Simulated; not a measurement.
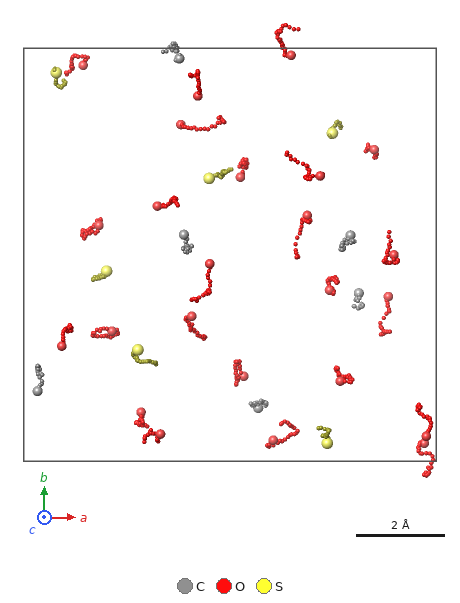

Molecular dynamics of a periodic cell with 6 CO2 + 6 SO2 at 1.282 g/cm³, 300 fs long. Dots mark each atom's position at evenly spaced times, in the colour of its element; spheres stand at the starting positions. Seen along the c axis in the simulation cell.

Theory: DFT PBE, scalar-relativistic, plane waves, PAW. Run with plane-wave cutoff 420 eV; k-point mesh 1 × 1 × 1; Fermi-Dirac smearing 0.02 eV; Langevin thermostat (NVT); set temperature 300 K; time step 1 fs; friction 0.02 per fs.

The input:
```yaml
crystal:
  lattice:
    - [9.435388, 0.0, 0.0]
    - [0.0, 9.435388, 0.0]
    - [0.0, 0.0, 9.435388]
  atoms:
    - { symbol: C, position: [0.03409807, 0.1700139, 0.84906293] }
    - { symbol: O, position: [0.09255527, 0.27907833, 0.84263437] }
    - { symbol: O, position: [-0.02449599, 0.06064474, 0.85482926] }
    - { symbol: C, position: [0.37752882, -0.02444366, 0.87314293] }
    - { symbol: O, position: [0.33173833, 0.06607251, 0.80189156] }
    - { symbol: O, position: [0.42213359, -0.11507913, 0.94498995] }
    - { symbol: C, position: [0.38830437, 0.54883757, 0.79913648] }
    - { symbol: O, position: [0.45100223, 0.47867145, 0.88038773] }
    - { symbol: O, position: [0.32404456, 0.6182168, 0.71855015] }
    - { symbol: C, position: [0.79182831, 0.54740638, 0.65806892] }
    - { symbol: O, position: [0.68708711, 0.59552746, 0.61045084] }
    - { symbol: O, position: [0.89708095, 0.50030343, 0.70461939] }
    - { symbol: C, position: [0.56840234, 0.12889933, 0.19104846] }
    - { symbol: O, position: [0.60488828, 0.05132523, 0.28048704] }
    - { symbol: O, position: [0.53336629, 0.20590182, 0.10045656] }
    - { symbol: C, position: [0.81208565, 0.4072957, 0.20575342] }
    - { symbol: O, position: [0.74103197, 0.4145976, 0.30705242] }
    - { symbol: O, position: [0.88352263, 0.39905198, 0.10440557] }
    - { symbol: S, position: [0.44939422, 0.68518575, 0.37739807] }
    - { symbol: O, position: [0.52523982, 0.68814234, 0.24173039] }
    - { symbol: O, position: [0.38090876, 0.8156051, 0.42363924] }
    - { symbol: S, position: [0.07937593, 0.94145824, 0.28527701] }
    - { symbol: O, position: [0.14420045, 0.95914889, 0.14659455] }
    - { symbol: O, position: [-0.02957143, 1.04361193, 0.32673993] }
    - { symbol: S, position: [0.73562388, 0.04374731, 0.59952448] }
    - { symbol: O, position: [0.7670593, 0.19420613, 0.60506182] }
    - { symbol: O, position: [0.6479978, -0.01658139, 0.71088933] }
    - { symbol: S, position: [0.20101702, 0.46056765, 0.12512057] }
    - { symbol: O, position: [0.18258525, 0.57143176, 0.23231841] }
    - { symbol: O, position: [0.21415644, 0.3152425, 0.17761] }
    - { symbol: S, position: [0.74812696, 0.7947145, 0.04389195] }
    - { symbol: O, position: [0.71853586, 0.69111038, -0.06636287] }
    - { symbol: O, position: [0.84956106, 0.75486841, 0.15373064] }
    - { symbol: S, position: [0.27704765, 0.26998491, 0.49399084] }
    - { symbol: O, position: [0.40749494, 0.35127793, 0.48559706] }
    - { symbol: O, position: [0.28459482, 0.11893253, 0.46555951] }
basis:
  ecutwfc: 420.0
kpoints:
  mp_grid: { grid: [1, 1, 1] }
hamiltonian:
  xc: pbe
scf:
  occupations: { method: fermi_dirac, width: 0.02 }
  lower_state_search: "off"
md:
  timestep: 1
  n_steps: 300
  ensemble: nvt_langevin
  temperature: 300.0
  initial_velocities: maxwell_boltzmann
  seed: 824348
  friction: 0.02
```

Command:
```bash
dft run input.yaml --threads 2 --pin off --max-ram 5120MiB --backend cpu --events-out ev --progress --plain --runs-dir out
```

Q: Describe the motion.

A: Root-mean-square distances from the starting positions over the second half, with the common drift of all atoms taken out: O 0.63 Å, S 0.42 Å, C 0.39 Å. The heavy atoms stay within a fraction of a molecule's size of their starting places; so short a run doesn't tell a liquid from a solid. The mean temperature in the second half is 291 K (standard deviation 32 K). The potential energy still changes at the end, so equilibrium isn't shown. The potential energy in the second half lies on average 24.6 meV per atom above the first frame.

The run took 19 min on 2 threads of Arm Neoverse V1, on a shared host, peak memory 0.75 GiB.
